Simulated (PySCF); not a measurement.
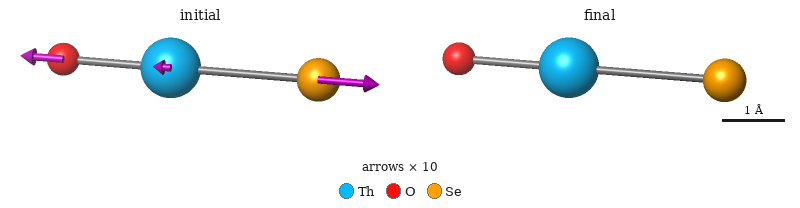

The structure of ThSeO before (left) and after (right) a relaxation, at one scale. The purple arrows give the displacements, magnified 10 times.

Style: ball-and-stick. Shown at a tilt.

Theory: PySCF, RKS PBE, Th Stuttgart RSC 1997 with ECP60, O def2-SVP, Se def2-SVP; non-relativistic Hamiltonian with scalar-relativistic core potentials; density fitting.

Input file:
```
mol = gto.M(atom='''
Th     0.00000     0.00000     0.52221
O      0.00000     0.00000     2.34701
Se     0.00000     0.00000    -1.98599''',
    basis={'Th': 'Stuttgart RSC 1997', 'O': 'def2-SVP', 'Se': 'def2-SVP'},
    ecp={'Th': 'Stuttgart RSC 1997'},
    charge=0, spin=0)
mf = dft.RKS(mol, xc='PBE')
mf.grids.atom_grid = (50, 194)  # f atoms: at least (60, 302), unpruned
mf = mf.density_fit()  # Th AutoAux, O def2-universal-JKFIT, Se def2-universal-JKFIT
mf.conv_tol = 1e-08; mf.max_cycle = 55
mf.kernel(dm0)
# quasi-Newton relaxation in Cartesian coordinates to a largest gradient under 0.00045 Eh/bohr, steps kept in the point group
```

Launched with:
```bash
OMP_NUM_THREADS=4 python run.py
```

Q: Summarise the run.

A: After 4 geometry steps the energy has fallen by 19.3 kJ/mol. The largest force component goes from 2.6 to 0.0012 eV/Å. Se3 moves most after the best rigid fit: 0.10 Å. Largest moves by element: Se 0.10 Å, O 0.07 Å, Th 0.03 Å. Among the contacts that change: Th1–Se3 2.508 → 2.643 Å, Th1–O2 1.825 → 1.868 Å. Cost: 16 s on 4 threads of Arm Neoverse V2 (shared host), peak memory 0.66 GiB.
